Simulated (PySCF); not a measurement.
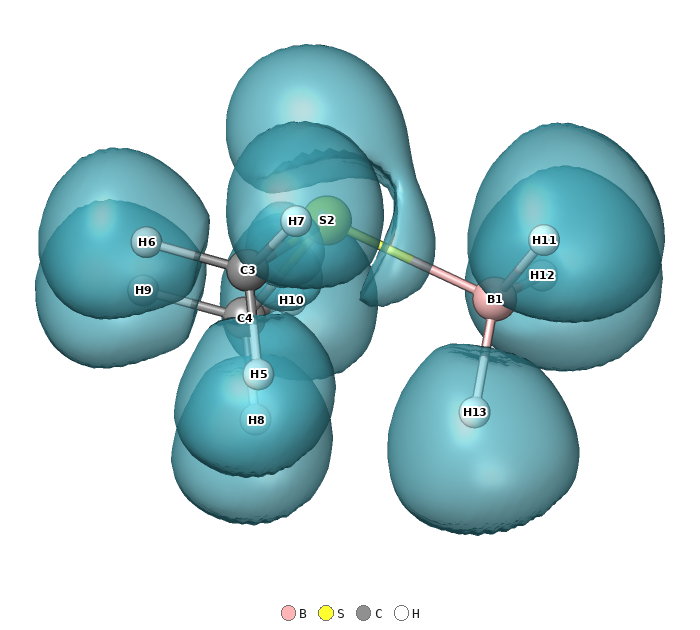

*C$_{2}$H$_{9}$BS (SMILES [H]B([H])([H])<-S(C)C). Isosurface of the electron localisation function at 0.8 (cyan), seen from one side. Only the valence region is drawn (cores and ρ < 0.01 e/Å³ removed).*

Geometry: PBE0-D3(BJ)/def2-SVP.

The calculation used PBE0/pcSseg-1, SCF density, gas phase, non-relativistic in PySCF.

The calculation's input:

```
{"job": {"kind": "nmr", "xc": "PBE0", "basis": "pcSseg-1"}, "charge": 0, "multiplicity": 1}
B      0.477701     0.719714    -1.508738
S      0.392862     0.594703     0.425326
C      0.946082    -1.082038     0.768039
C     -1.364822     0.431139     0.767526
H      0.398661    -1.788700     0.128565
H      0.809569    -1.315306     1.832833
H      2.014023    -1.116671     0.515548
H     -1.794431    -0.352138     0.127199
H     -1.523875     0.209668     1.831734
H     -1.824586     1.396385     0.518039
H      1.678058     0.688774    -1.726905
H     -0.029811     1.807428    -1.732210
H     -0.148790    -0.245088    -1.924766
```

Run with:

```sh
OMP_NUM_THREADS=1 python probes_run.py task.json out
```

Where are the electrons localised?

The surface consists of two regions between bonded C–S atoms (shared pairs), nine regions around hydrogen nuclei and one region on S in which the atom's valence shell and bonds are merged.

Values along some short contacts:
C–S (1.80 Å): the ELF peaks at about 0.95 between the atoms, as expected for a shared electron pair. B–S (1.94 Å): the ELF peaks at about 0.95 between the atoms: a shared electron pair.

The PBE0/pcSseg-1 NMR shielding run behind this (13 atoms in its input) needed 33 s (wall time) on one thread of AMD EPYC, with a peak memory of 0.58 GiB. The host was shared with other jobs, which can slow a run.
